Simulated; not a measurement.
# Scatterers in a linear C chain, part 5 of 5

Wanted: T(E), conductance and thermopower of the chain with each of a few defects.

DFT PBEsol, plane waves, PAW; relaxation of a chain's period (the session's first sound run).

So far, transmission at the energy nearest the Fermi level, one spin: step 5 (transmission, 17 atoms, defect Cl placed at the side, top site) 1.07; step 7 (transmission, 16 atoms, defect one atom moved sideways, not relaxed) 1.99; step 10 (the open system, 16 atoms, defect one C replaced by P) 1.95.

## 12. A varied input: scf.n_extra_bands = 2 and basis.ecutwfc = "700 eV"

This step: DFT PBEsol, plane waves, PAW; transmission of a junction in a chain; changed: scf.n_extra_bands = 2, basis.ecutwfc = "700 eV".

System of this step: linear C chain, Cl placed at the side, top site. The cell holds 17 atoms: 16 C and 1 Cl. Its edges and angles: a = 7.500 Å, b = 7.500 Å, c = 20.498 Å, α = 90.0°, β = 90.0°, γ = 90.0°. Regions: held atoms, 7 atoms (7 C); free atoms, 10 atoms (9 C and 1 Cl). Vacuum lies along a. The structure's axis is c.

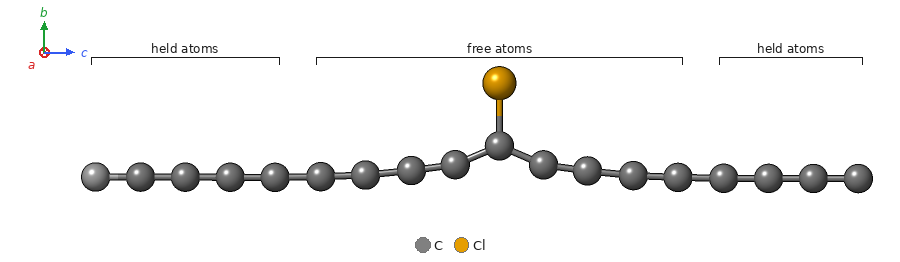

The cell of this step (carbon grey, chlorine orange). Some periodic images of atoms are drawn too.

The atoms of the transmission run (Cl placed at the side, top site) are kept and the input is varied, to see whether the result depends on it. The ELF is not written this time.

Contents of input.yaml:

```yaml
crystal:
  lattice:
    - [7.5, 0.0, 0.0]
    - [0.0, 7.5, 0.0]
    - [0.0, 0.0, 20.4980740246]
  atoms:
    - { symbol: C, position: [0.5, 0.5, 0.0] }
    - { symbol: C, position: [0.5, 0.5, 0.0625] }
    - { symbol: C, position: [0.5, 0.5, 0.125] }
    - { symbol: C, position: [0.5, 0.5, 0.1875] }
    - { symbol: C, position: [0.5, 0.5030408328, 0.2511417261] }
    - { symbol: C, position: [0.5, 0.5094670183, 0.3134474919] }
    - { symbol: C, position: [0.5, 0.5269003063, 0.3772963471] }
    - { symbol: C, position: [0.5, 0.549507855, 0.4384979757] }
    - { symbol: C, position: [0.5, 0.6210627379, 0.5] }
    - { symbol: C, position: [0.5, 0.549507855, 0.5615020243] }
    - { symbol: C, position: [0.5, 0.5269003063, 0.6227036529] }
    - { symbol: C, position: [0.5, 0.5094670183, 0.6865525081] }
    - { symbol: C, position: [0.5, 0.5030408328, 0.7488582739] }
    - { symbol: C, position: [0.5, 0.5, 0.8125] }
    - { symbol: C, position: [0.5, 0.5, 0.875] }
    - { symbol: C, position: [0.5, 0.5, 0.9375] }
    - { symbol: Cl, position: [0.5, 0.8588959068, 0.5] }
kpoints:
  mp_grid: { grid: [1, 1, 6] }
scf:
  occupations: { method: fermi_dirac, width: 0.05 }
  n_extra_bands: 2
hamiltonian:
  xc: pbesol
output:
  transmission:
    e_range: [-2, 2]
    de: 0.035
    kmesh: [1, 1]
    reduced_basis: true
    leads: [[15, 0]]
  dos: { projected: true, e_range: [-4, 3] }
  write_potential: true
  write_density: true
  volumetric_format: npy
basis:
  ecutwfc: "700 eV"
```

Launch:

```
$ dft run input.yaml --threads 4 --pin off --max-ram 8192MiB --backend cpu --events-out ev --progress --plain --runs-dir out
```

Numbers of over 12 decimals in the logs are rounded to 6 here.

The log of the run:

```text
[...]
Crystal: 17 atoms, lattice volume = 1153.017 Å³
Basis set: ecut = 700 eV, 48453 PW (Γ)
Bands: 38, of which v1, the nominal top of the filled ones, is band 36 counted from 1 (35 counted from 0)
Symmetry: 4 space group operations
[...]
k-points: 4 of 6
[...]
SCF iter   1: F=—  HF=-4990.136070 eV  |F-HF|=—  |Δ(HF+E_count)|=         —  Δρ=3.48e-3  dr2=9.59e-2  ethr=1.77e-3  ⟨swp⟩=6.5  Hψ=708  notcnv=0
[...]
SCF iter   9: F=-4990.150948 eV  HF=-4990.150948 eV  |F-HF|=3.67e-8  |Δ(HF+E_count)|=   8.01e-8  Δρ=2.00e-6  dr2=7.23e-8  ethr=1.41e-10  ⟨swp⟩=1.8  Hψ=484  notcnv=0
SCF 1 converged in 9 iterations: F = -4990.150948 eV  dr2 = 7.23e-8
[...]
transmission: 34 of 204 steps passed
transmission: 68 of 204 steps passed
[...]
transmission: 204 of 204 steps passed
[...]
SCF converged after 9 iterations
Free energy (F): -4990.150948 eV
[...]
Internal energy: -4990.079152 eV  (E = F + TS)
E sigma→0 (E₀):  -4990.115050 eV
Entropy (-TS):   -0.071795 eV (-4.223 meV/atom)
Fermi energy:    -3.700737 eV
[...]
--- Band table (eV) ---
  k-point 0: bands = [... 32 lower, -5.6145, -4.9916, -3.6844, -3.6763, -3.6029, -2.5565]
  k-point 1: bands = [... 32 lower, -5.4676, -4.9471, -4.0795, -3.6589, -3.2640, -2.4781]
  k-point 2: bands = [... 32 lower, -5.1903, -4.8606, -4.4536, -3.7645, -2.8378, -2.3119]
  k-point 3: bands = [... 32 lower, -4.9570, -4.8170, -4.7152, -3.8164, -2.5039, -2.2310]
--- Transmission ---
  basis      : 829 plane waves across, 34 finite elements along
  points     : 1, standing for a mesh of 1 x 1
[...]
filled         : 11.7 meV under the level at which it is neutral
    channels       : 2.000000e0 a spin
[...]
junction   : crystal 0 to crystal 0, 0.11 to 19.33 Å
    transmission   : 1.066328e0 a spin
[...]
conductance    : 1.4688e14 S/m² at 300 K (1.4688e14 on every other energy)
[...]
resistance     : 3.1786e-3 Ω µm² beyond half of each lead's own
```

The job ended after 34 s (4 threads of Intel Xeon Platinum 8259CL at 2.50GHz (Skylake/Cascade Lake), shared host; peak memory 2.4 GiB; 1.8 min of CPU time).

This step gave:

```
energy at zero smearing                                      : -4990.1150 eV
transmission at the energy nearest the Fermi level, one spin : 1.066
step of the lead's Hamiltonian                               : 6.6 meV
conductance of the junction                                  : 1.066 G₀
```

Transmission, one spin against energy, zero at the Fermi level:

| energy (eV) | transmission, one spin |
| --- | --- |
| -2.0000 | 0.735 |
| -1.7550 | 0.816 |
| -1.5100 | 0.872 |
| -1.2650 | 0.918 |
| -0.9850 | 0.966 |
| -0.7400 | 1.00 |
| -0.4950 | 1.03 |
| -0.2500 | 1.06 |
| -0.0050 | 1.07 |
| 0.2400 | 1.07 |
| 0.4850 | 1.06 |
| 0.7650 | 1.06 |
| 1.0100 | 1.06 |
| 1.2550 | 1.06 |
| 1.5000 | 1.08 |
| 1.7450 | 1.11 |

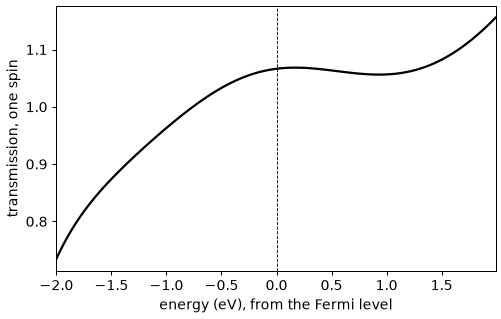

Transmission, one spin, plotted against energy.

The open channels of the lead, one spin stays at 2 for energy from -2 to 1.99 eV.

It took 34 s against 17 s for the run it varies, and the conductance is 1.07 G₀ against 1.07 G₀.

The transmission at the energy nearest the Fermi level, one spin, channels at the energy nearest the Fermi level, one spin, step of the lead's Hamiltonian and conductance of the junction stay within 0.2 % plus 0.001 of the run it varies.

## 13. Summary of results

```
conductance of the perfect wire                   : 2.00 G₀
conductance, Cl placed at the side, top site      : 1.07 G₀
thermopower, Cl placed at the side, top site      : -0.166 μV/K
conductance, one atom moved sideways, not relaxed : 1.99 G₀
thermopower, one atom moved sideways, not relaxed : 0.0320 μV/K
conductance, one C replaced by P                  : 1.95 G₀
thermopower, one C replaced by P                  : -0.0256 μV/K
```

The lowest conductance comes with Cl placed at the side, top site (1.07 G₀) and the highest with one atom moved sideways, not relaxed (1.99 G₀). With Cl placed at the side, top site, 53 % of the conductance of that run's own lead (2.00 G₀) is left. With one atom moved sideways, not relaxed, 99 % of the conductance of that run's own lead (2.00 G₀) is left, so it scatters little at the Fermi level. With one C replaced by P, 98 % of the conductance of that run's own lead (2.00 G₀) is left, so it scatters little at the Fermi level. Transport is coherent and elastic here: the atoms are frozen, so scattering by vibrations plays no part. Adsorbates are named by the site where they were placed; the distances after each relaxation show where they ended. The free region is short: held atoms still bear up to 0.8 eV/Å after a relaxation. The adsorbed Cl moved by 1.0 Å in the relaxation, so the site named is where it was put. A cell with an odd number of electrons ran without spin; a level of the scatterer near the Fermi level could split if spin were allowed. The program marked the mesh across the current as unconverged (a run): one point across may be too few, as where atoms come near their images or a face has no vacuum. The lead's cell of one atom keeps the chain straight and evenly spaced; a zigzag or dimerised form may lie lower.

[Logs are printed without paths, hosts, clocks, repeated set-up lines and the standing remarks that a program may print on its own settings, such as how far it seeks lower states.]

[Hosts, paths, dates, database ids (printed as entryN), source tags and the programs' standing remarks are cut or masked in the printed files.]
